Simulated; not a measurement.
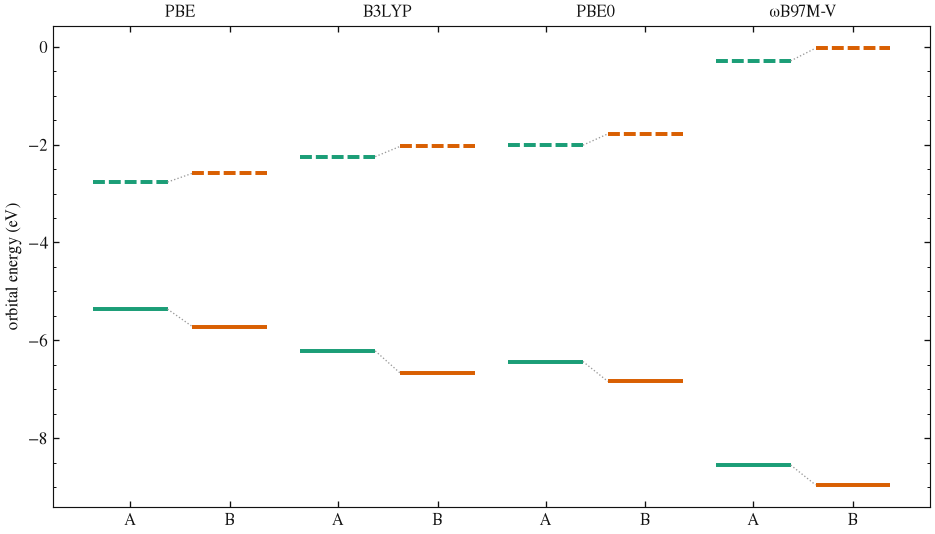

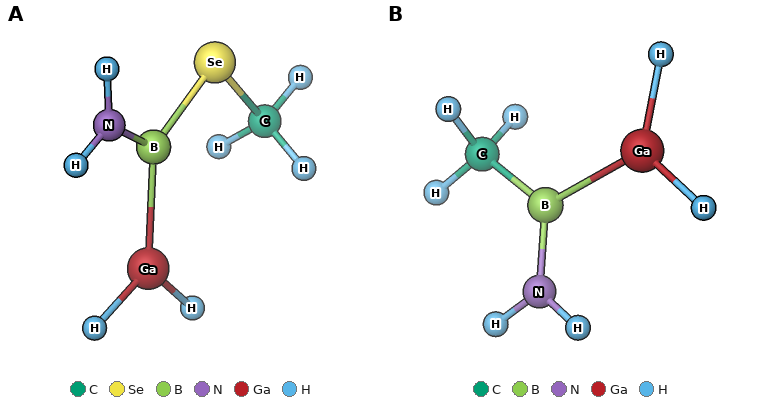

One change: A, CH₇BGaNSe (SMILES C[Se][B](N)[GaH2]), becomes B, CH₇BGaN (SMILES C[B](N)[GaH2]). CH₃Se (bound through Se) on B is replaced by CH₃. HOMO (solid) and LUMO (dashed) computed in def2-TZVPP at PBE0-D4/def2-TZVP geometries, both minima by their frequencies, gas phase.

### What does the change do to HOMO and LUMO?

PBE: the HOMO falls by 0.36 eV, the LUMO rises by 0.18 eV, and the separation goes from 2.60 to 3.14 eV. B3LYP: the HOMO falls by 0.45 eV, the LUMO rises by 0.21 eV, and the separation goes from 3.97 to 4.64 eV. PBE0: the HOMO falls by 0.41 eV, the LUMO rises by 0.23 eV, and the separation goes from 4.42 to 5.06 eV. ωB97M-V: the HOMO falls by 0.41 eV, the LUMO rises by 0.26 eV, and the separation goes from 8.26 to 8.93 eV.

### Do the functionals agree on the effect?

They agree on the direction for both levels; the HOMO shift lies between −0.45 and −0.36 eV and the LUMO shift between 0.18 and 0.26 eV, while the separations themselves differ by up to 5.8 eV between functionals.

Caveats: one conformer of each flexible molecule.
